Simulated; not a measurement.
# Mo2Cl9: a short molecular-dynamics run

What does Mo2Cl9 do over 30 steps of 1 fs under a Langevin thermostat and barostat at 900 K and 0 GPa? The cell is a defect cell of 11 atoms, taken as it stands, without a relaxation.

Program: an electronic-structure code. Level of theory: DFT PBE, plane waves, PAW, scalar-relativistic, no spin polarisation. These are calculated values, not measurements.

### Step 1. The system as given

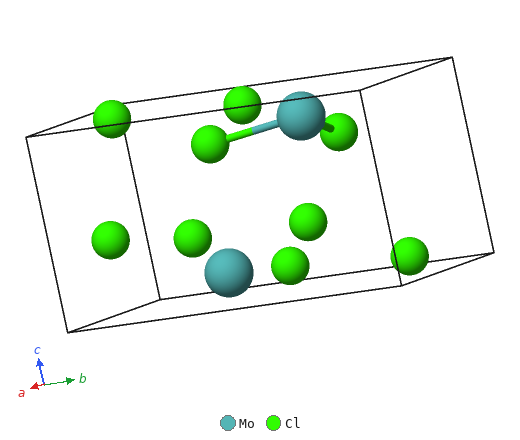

The starting structure, seen slightly off an axis (molybdenum teal, chlorine green). Each atom of the cell is drawn once.

Coordinates:

```cif
data_structure
_symmetry_space_group_name_H-M 'P 1'
_symmetry_Int_Tables_number 1
_cell_length_a 6.6591
_cell_length_b 8.5641
_cell_length_c 6.1518
_cell_angle_alpha 90.032
_cell_angle_beta 60.754
_cell_angle_gamma 105.682
_cell_volume 291.08
loop_
_atom_site_label
_atom_site_type_symbol
_atom_site_fract_x
_atom_site_fract_y
_atom_site_fract_z
_atom_site_occupancy
Mo1 Mo 0.71228 0.71594 0.86658 1
Mo2 Mo 0.25502 0.27646 0.09254 1
Cl1 Cl 0.28382 0.54644 0.29243 1
Cl2 Cl 0.68257 0.42527 0.78698 1
Cl3 Cl 0.87698 0.63903 0.14637 1
Cl4 Cl 0.09844 0.37433 0.90000 1
Cl5 Cl 0.46390 0.74392 0.73569 1
Cl6 Cl 0.48951 0.26047 0.31240 1
Cl7 Cl 0.95933 0.15625 0.40775 1
Cl8 Cl 0.66417 0.93061 0.08985 1
Cl9 Cl 0.33380 0.05452 0.94516 1
```

### Step 2. Molecular dynamics

File input.yaml:

```yaml
crystal:
  lattice:
    - [3.730749, -0.721663, 5.468473]
    - [-2.59635, 8.160956, 0.029415]
    - [-2.759737, -0.901132, 5.423724]
  atoms:
    - { symbol: Mo, position: [0.712276, 0.715938, 0.86658] }
    - { symbol: Mo, position: [0.255023, 0.276464, 0.092536] }
    - { symbol: Cl, position: [0.28382, 0.546437, 0.292426] }
    - { symbol: Cl, position: [0.682569, 0.425268, 0.786984] }
    - { symbol: Cl, position: [0.876981, 0.63903, 0.146373] }
    - { symbol: Cl, position: [0.098444, 0.374331, 0.899999] }
    - { symbol: Cl, position: [0.463895, 0.743925, 0.735693] }
    - { symbol: Cl, position: [0.489505, 0.260472, 0.312398] }
    - { symbol: Cl, position: [0.959331, 0.156248, 0.407746] }
    - { symbol: Cl, position: [0.66417, 0.930607, 0.089853] }
    - { symbol: Cl, position: [0.333797, 0.054523, 0.945159] }
kpoints:
  mp_grid: { grid: [3, 2, 3] }
magnetization:
  spin_polarized: false
scf:
  occupations: { method: cold, width: 0.15 }
hamiltonian:
  pseudopotentials: { kind: paw }
  xc: pbe
basis:
  ecutwfc: 420
md:
  timestep: 1.0
  n_steps: 30
  ensemble: npt_langevin
  temperature: 900.0
  initial_velocities: maxwell_boltzmann
  seed: 121550
  pressure: 0.0
```

Started as:

```
$ dft run input.yaml --threads 2 --pin off --max-ram 2560MiB --backend cpu --events-out ev --progress --plain --runs-dir out
```

The program printed (excerpt; [...] marks lines left out):

```text
Warning: md: disabling space-group detection — thermal motion breaks the input geometry's symmetry, so no spatial operation reduces the k-mesh or symmetrises the density; time reversal is kept, so that k and −k are solved as one point where they differ and the mesh holds both, and exact [...]
Warning: RAYON_NUM_THREADS=2 ignored (pool sized by the plan → 2); use --threads N
[...]
Pseudopotentials: kind: paw
Pseudopotential: Mo, paw, valence charge 14, recommended cutoff 420 eV (normal), Mo.paw
Pseudopotential: Cl, paw, valence charge 7, recommended cutoff 420 eV (normal), Cl.paw
Functional definition: PBE
[...]
Crystal: 11 atoms, lattice volume = 291.084 Å³
Basis set: ecut = 420 eV (smoothed over ±3.0 %; plane waves to 437.0 eV, density to 1747.9 eV), 6031 PW (Γ), exchange–correlation on 96×120×90 points (8 copies of the dense FFT grid, shifted against one another)
Bands: 57, of which v1, the nominal top of the filled ones, is band 46 counted from 1 (45 counted from 0)
Symmetry: 1 space group operations
k-points: 10 of 18 (time reversal used)
[...]
SCF iter   1: F=—  HF=-19631.872878 eV  |F-HF|=—  |Δ(HF+E_count)|=         —  Δρ=1.41e-2  dr2=1.16e0  ethr=1.77e-3  ⟨swp⟩=7.5  Hψ=2339  notcnv=0
[...]
md step     0: t =     0.00 fs  T =   818.2 K  F+E_penalty+E_count = -19631.83105380 eV  E_kin = 1.163340 eV  conserved = -19631.10773650 eV  P_inst = 3.3958 GPa  V = 291.0842 Å³  selection 1  (19 SCF iters)
[...]
md step     1: t =     1.00 fs  T =   855.0 K  F+E_penalty+E_count = -19631.77115636 eV  E_kin = 1.215655 eV  conserved = -19631.10753018 eV  P_inst = 3.5124 GPa  V = 291.0983 Å³  selection 1  (15 SCF iters)
[...]
SCF iter   1: F=—  HF=-19631.738860 eV  |F-HF|=—  |Δ(HF+E_count)|=         —  Δρ=8.80e-4  dr2=2.85e-3  ethr=3.33e-6  ⟨swp⟩=2.8  Hψ=2775  notcnv=0
[...]
```

### Step 3. More of the same log

The log, continued (excerpt; [...] marks lines left out):

```text
SCF iter   2: F=—  HF=-19631.738581 eV  |F-HF|=—  |Δ(HF+E_count)|=   2.79e-4  S|Δr|=    0.00e0  Δρ=6.85e-4  dr2=8.19e-4  ethr=3.13e-6  ⟨swp⟩=2.8  Hψ=1059  notcnv=0
[...]
md step     2: t =     2.00 fs  T =   878.9 K  F+E_penalty+E_count = -19631.73819315 eV  E_kin = 1.249659 eV  conserved = -19631.10734276 eV  P_inst = 3.5442 GPa  V = 291.1609 Å³  selection 1  (13 SCF iters)
[...]
md step     9: t =     9.00 fs  T =   894.7 K  F+E_penalty+E_count = -19632.13510939 eV  E_kin = 1.272104 eV  conserved = -19631.10858091 eV  P_inst = 2.2606 GPa  V = 293.5750 Å³  selection 1  (10 SCF iters)
[...]
md step    16: t =    16.00 fs  T =  1238.6 K  F+E_penalty+E_count = -19632.79286147 eV  E_kin = 1.761176 eV  conserved = -19631.10877143 eV  P_inst = 0.4233 GPa  V = 297.9357 Å³  selection 1  (9 SCF iters)
[...]
  atom   4  Cl     1.37753550    -0.72348239    -0.41818033
  atom   5  Cl    -0.19281110     0.92225500    -1.29466812
  atom   6  Cl     0.32055274    -1.39884503     1.66138879
  atom   7  Cl     0.68809868     0.45339180     0.38354694
  atom   8  Cl     0.09762499     0.07390008    -1.09162795
[...]
--- Stress (GPa, compression-positive) ---
       -1.189400      -1.130715       0.074384
       -1.130716       0.658529       1.973803
        0.074384       1.973803      -4.110415
  P = ⅓ Tr σ = -1.5471 GPa (-15.471 kbar)
--- MD trajectory: 30 steps, t = 0.0 → 30.0 fs ---
  final state: T = 1317.4 K   F+E_penalty+E_count = -19633.20296175 eV   E_kin = 1.873201 eV
  conserved energy: peak-to-peak 1.687e-3 eV (1.534e-4 eV/atom) over 30.0 fs
  cell: V = 307.2989 Å³ at the end; means of 31 rows, the approach among them: V = 297.7291 Å³, P_inst = 0.9953 GPa
  mean static stress (GPa): xx 2.9793  yy 2.0595  zz -3.7689  yz 1.6260  xz -0.3580  xy 0.8088
  the result is of one more SCF, on plane waves selected at the last cell: its energy does not rank with the rows'
```

Run time: 7.3 min. Hardware: 2 threads of an Arm CPU, shared host; peak memory 0.81 GiB.

### Step 4. The trajectory

The trajectory, every 2 steps (energies from step 0); msd is the mean square displacement from the start, the centre of mass held:

```
time (fs)  T (K)  potential energy change (meV/atom)  conserved energy change (meV/atom)  volume (Å³/atom)  pressure (GPa)  msd Cl (Å²)  msd Mo (Å²)
      0.0    818                                 0.0                                0.00             26.46             3.4        0.000        0.000
      2.0    879                                 8.4                                0.04             26.47             3.5        0.000        0.000
      4.0    844                                 7.1                                0.04             26.49             3.4        0.001        0.000
      6.0    871                                -2.7                                0.00             26.54             3.1        0.002        0.000
      8.0    863                               -18.7                               -0.05             26.63             2.6        0.004        0.000
     10.0    926                               -36.8                               -0.08             26.75             1.9        0.006        0.001
     12.0    988                               -55.2                               -0.08             26.87             1.3        0.009        0.001
     14.0   1140                               -72.3                               -0.09             26.97             0.9        0.012        0.002
     16.0   1239                               -87.4                               -0.09             27.09             0.4        0.015        0.003
     18.0   1261                              -100.1                               -0.10             27.20             0.0        0.019        0.005
     20.0   1363                              -109.1                               -0.10             27.32            -0.4        0.024        0.006
     22.0   1438                              -114.9                               -0.09             27.43            -0.6        0.030        0.008
     24.0   1413                              -119.2                               -0.07             27.53            -0.8        0.036        0.011
     26.0   1383                              -122.0                               -0.06             27.66            -0.9        0.042        0.014
     28.0   1250                              -123.9                               -0.05             27.80            -1.0        0.048        0.018
     30.0   1317                              -124.7                               -0.05             27.94            -0.9        0.054        0.022
```

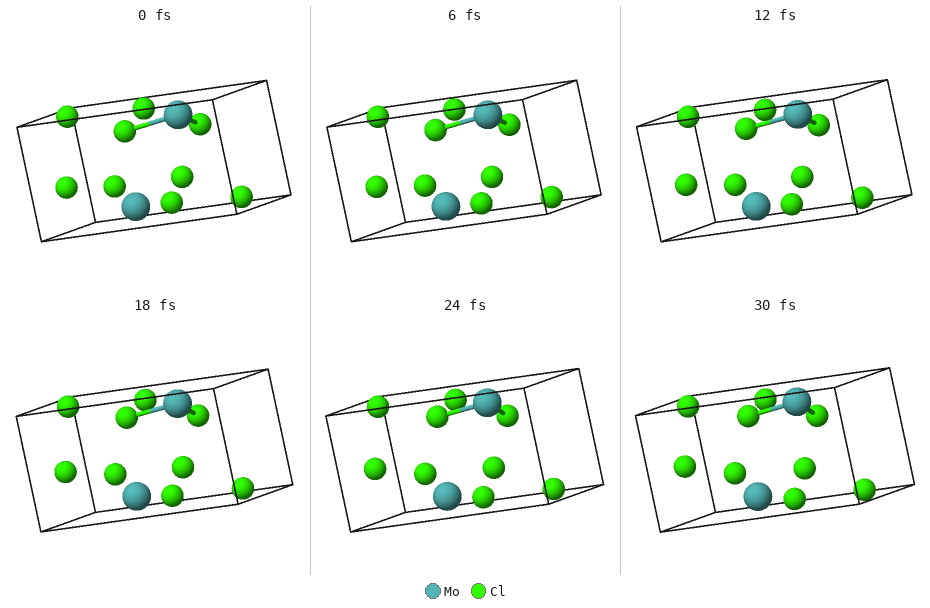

The system at six times, viewed slightly off an axis. Each atom of the cell is drawn once. Atoms are followed across the cell's faces. Sticks are the contacts of the first frame, kept unless stretched by 40 %.

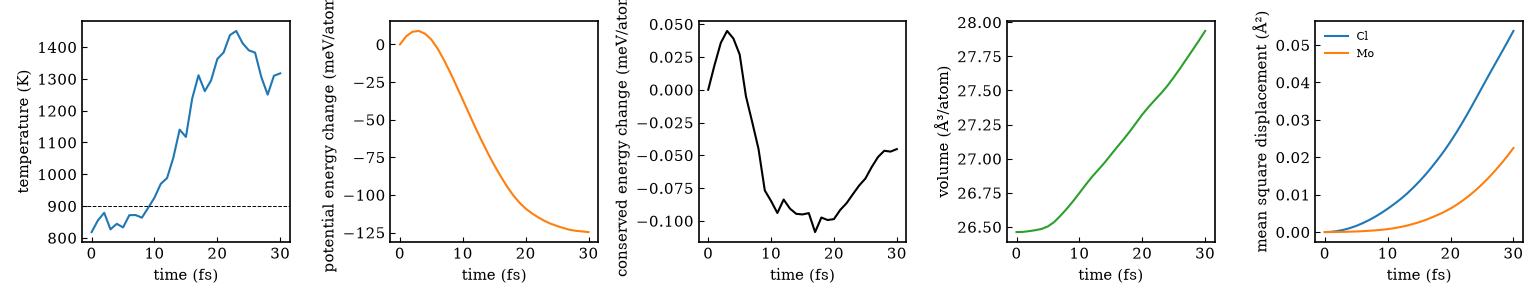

Traces against time; each panel has its own scale. The dashed line is the set temperature.

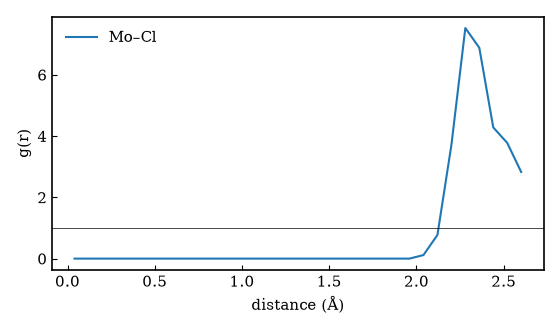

Pair distribution functions over the second half of the run, in bins of 0.08 Å, lightly smoothed, out to 2.7 Å.

First peaks of g(r) (not always the tallest), and, where a minimum follows, the mean number of second-named atoms round a first-named one up to the next minimum:

```
 pair  peak (Å)  height  minimum (Å)  neighbours
Mo–Cl      2.28     7.5            -           -
```

### Step 5. Frames from the trajectory

Positions (Å) and forces (eV/Å):

```xyz
11
Lattice="3.732 -0.722 5.470 -2.597 8.163 0.029 -2.761 -0.901 5.425" Properties=species:S:1:pos:R:3:forces:R:3 pbc="T T T" time_fs=4.0 T=844 dE=0.0786
Mo   -1.590    4.543    8.619   -2.681   -2.136    1.184
Mo   -0.026    1.991    1.919    5.836    4.913    1.126
Cl   -1.168    3.986    3.147    1.216    0.621   -0.464
Cl   -0.757    2.289    8.044    0.588    1.233   -0.199
Cl    1.230    4.443    5.599    0.182    1.136   -1.505
Cl   -3.066    2.196    5.411    0.431   -0.668    0.472
Cl   -2.224    5.045    6.519    0.763    0.133    0.276
Cl    0.272    1.503    4.407   -0.305   -0.443   -0.634
Cl    2.052    0.230    7.500   -7.318   -4.318    0.408
Cl   -0.192    7.029    4.126    0.597    0.110    0.086
Cl   -1.505   -0.634    6.952    0.688   -0.581   -0.750
11
Lattice="3.739 -0.723 5.480 -2.602 8.179 0.029 -2.766 -0.903 5.435" Properties=species:S:1:pos:R:3:forces:R:3 pbc="T T T" time_fs=8.0 T=863 dE=-0.2053
Mo   -1.592    4.542    8.635   -2.769   -1.966    0.962
Mo   -0.023    2.002    1.936    4.423    4.145    0.806
Cl   -1.167    3.985    3.149    1.206    0.677   -0.472
Cl   -0.785    2.309    8.084    0.661    1.066   -0.251
Cl    1.254    4.449    5.598    0.120    1.194   -1.506
Cl   -3.050    2.217    5.402    0.426   -0.982    0.900
Cl   -2.215    5.023    6.502    0.818    0.163    0.573
Cl    0.255    1.514    4.436   -0.215   -0.451   -0.736
Cl    2.031    0.224    7.553   -5.878   -3.427    0.308
Cl   -0.189    7.039    4.108    0.583    0.111    0.115
Cl   -1.502   -0.618    6.957    0.625   -0.531   -0.699
11
Lattice="3.747 -0.725 5.492 -2.608 8.196 0.030 -2.772 -0.905 5.447" Properties=species:S:1:pos:R:3:forces:R:3 pbc="T T T" time_fs=11.0 T=970 dE=-0.5069
Mo   -1.597    4.541    8.650   -2.857   -1.807    0.891
Mo   -0.018    2.013    1.949    2.930    3.119    0.670
Cl   -1.167    3.994    3.152    1.227    0.686   -0.481
Cl   -0.805    2.321    8.116    0.697    0.937   -0.299
Cl    1.274    4.462    5.598    0.078    1.214   -1.513
Cl   -3.046    2.235    5.398    0.427   -1.193    1.207
Cl   -2.206    5.011    6.500    0.836    0.189    0.720
Cl    0.245    1.520    4.454   -0.170   -0.427   -0.830
Cl    2.001    0.212    7.598   -4.226   -2.421    0.161
Cl   -0.180    7.055    4.100    0.598    0.070    0.105
Cl   -1.498   -0.612    6.963    0.461   -0.367   -0.632
11
Lattice="3.757 -0.727 5.507 -2.615 8.219 0.030 -2.779 -0.908 5.462" Properties=species:S:1:pos:R:3:forces:R:3 pbc="T T T" time_fs=15.0 T=1117 dE=-0.8819
Mo   -1.605    4.536    8.669   -2.929   -1.531    0.869
Mo   -0.012    2.032    1.969    1.240    1.691    0.610
Cl   -1.166    4.012    3.152    1.253    0.678   -0.466
Cl   -0.828    2.340    8.155    0.766    0.685   -0.369
Cl    1.309    4.484    5.587    0.016    1.209   -1.494
Cl   -3.040    2.248    5.402    0.412   -1.339    1.438
Cl   -2.186    4.996    6.502    0.824    0.233    0.813
Cl    0.234    1.524    4.470   -0.121   -0.358   -0.915
Cl    1.951    0.189    7.657   -2.250   -1.226   -0.052
Cl   -0.163    7.076    4.095    0.597    0.019    0.090
Cl   -1.499   -0.612    6.972    0.192   -0.060   -0.524
11
Lattice="3.768 -0.729 5.523 -2.622 8.242 0.030 -2.787 -0.910 5.478" Properties=species:S:1:pos:R:3:forces:R:3 pbc="T T T" time_fs=19.0 T=1295 dE=-1.1563
Mo   -1.620    4.529    8.688   -2.991   -1.197    0.954
Mo   -0.005    2.053    1.991   -0.085    0.465    0.575
Cl   -1.161    4.036    3.144    1.272    0.660   -0.406
Cl   -0.847    2.358    8.187    0.843    0.421   -0.415
Cl    1.348    4.516    5.575   -0.048    1.167   -1.467
Cl   -3.039    2.256    5.408    0.398   -1.425    1.601
Cl   -2.166    4.985    6.517    0.788    0.284    0.774
Cl    0.223    1.523    4.478   -0.079   -0.260   -0.987
Cl    1.887    0.171    7.721   -0.634   -0.265   -0.260
Cl   -0.147    7.102    4.094    0.610   -0.073    0.057
Cl   -1.497   -0.611    6.984   -0.075    0.222   -0.425
11
Lattice="3.776 -0.730 5.534 -2.628 8.259 0.030 -2.793 -0.912 5.489" Properties=species:S:1:pos:R:3:forces:R:3 pbc="T T T" time_fs=22.0 T=1438 dE=-1.2642
Mo   -1.632    4.522    8.701   -3.034   -0.883    1.063
Mo    0.003    2.069    2.008   -0.771   -0.300    0.516
Cl   -1.155    4.055    3.134    1.271    0.642   -0.339
Cl   -0.861    2.373    8.209    0.932    0.187   -0.428
Cl    1.375    4.544    5.570   -0.093    1.117   -1.448
Cl   -3.037    2.265    5.415    0.384   -1.466    1.685
Cl   -2.150    4.978    6.533    0.754    0.329    0.680
Cl    0.213    1.520    4.479   -0.042   -0.180   -1.036
Cl    1.836    0.157    7.767    0.263    0.257   -0.392
Cl   -0.136    7.123    4.091    0.619   -0.158    0.034
Cl   -1.493   -0.611    6.987   -0.284    0.455   -0.336
11
Lattice="3.786 -0.732 5.550 -2.635 8.282 0.030 -2.801 -0.915 5.504" Properties=species:S:1:pos:R:3:forces:R:3 pbc="T T T" time_fs=26.0 T=1383 dE=-1.3423
Mo   -1.650    4.509    8.722   -3.103   -0.333    1.201
Mo    0.014    2.092    2.032   -1.344   -1.087    0.391
Cl   -1.149    4.078    3.119    1.242    0.616   -0.223
Cl   -0.878    2.398    8.234    1.125   -0.242   -0.439
Cl    1.416    4.586    5.554   -0.153    1.029   -1.371
Cl   -3.035    2.270    5.432    0.358   -1.463    1.711
Cl   -2.134    4.972    6.558    0.716    0.389    0.524
Cl    0.196    1.511    4.477    0.020   -0.059   -1.084
Cl    1.774    0.138    7.819    1.017    0.698   -0.503
Cl   -0.124    7.148    4.087    0.614   -0.257    0.011
Cl   -1.491   -0.610    6.989   -0.493    0.710   -0.219
11
Lattice="3.799 -0.735 5.568 -2.644 8.310 0.030 -2.810 -0.918 5.523" Properties=species:S:1:pos:R:3:forces:R:3 pbc="T T T" time_fs=30.0 T=1317 dE=-1.3719
Mo   -1.671    4.496    8.744   -3.179    0.237    1.302
Mo    0.028    2.117    2.054   -1.689   -1.660    0.249
Cl   -1.138    4.102    3.108    1.178    0.597   -0.100
Cl   -0.891    2.425    8.253    1.378   -0.723   -0.418
Cl    1.456    4.629    5.542   -0.193    0.922   -1.295
Cl   -3.036    2.268    5.459    0.321   -1.399    1.661
Cl   -2.125    4.966    6.583    0.688    0.453    0.384
Cl    0.177    1.496    4.469    0.098    0.074   -1.092
Cl    1.724    0.129    7.862    1.412    0.940   -0.561
Cl   -0.104    7.176    4.082    0.591   -0.327   -0.004
Cl   -1.502   -0.610    6.996   -0.604    0.885   -0.126
```

### Step 6. Summary of results

```
                              quantity                             value
                                length                  30 steps of 1 fs
      temperature, first and last step                    818 and 1317 K
              temperature, second half  mean 1327 K, from 1117 to 1451 K
         potential energy, second half      -111 meV/atom from the start
largest change of the conserved energy                     0.11 meV/atom
           volume, first and last step           26.46 and 27.94 Å³/atom
 mean square displacement, second half             Cl 0.032, Mo 0.010 Å²
```

What this shows: Against a set 900 K the second half averages 1327 K with a spread of 83 K (in equilibrium 11 atoms would scatter by about 222 K, over a far longer run). The conserved energy strays from its start by at most 0.11 meV/atom, under 0.1 % of the mean kinetic energy, so a step of 1 fs is short enough over this time. The farthest move is 0.45 Å, against a mean nearest distance of 2.2 Å at the start: no atom has changed site so far. The volume changes by +5.6 % from first to last step, and is still moving at the end, so it is no equilibrium value. Averages from a run of 30 fs with 11 atoms are rough.
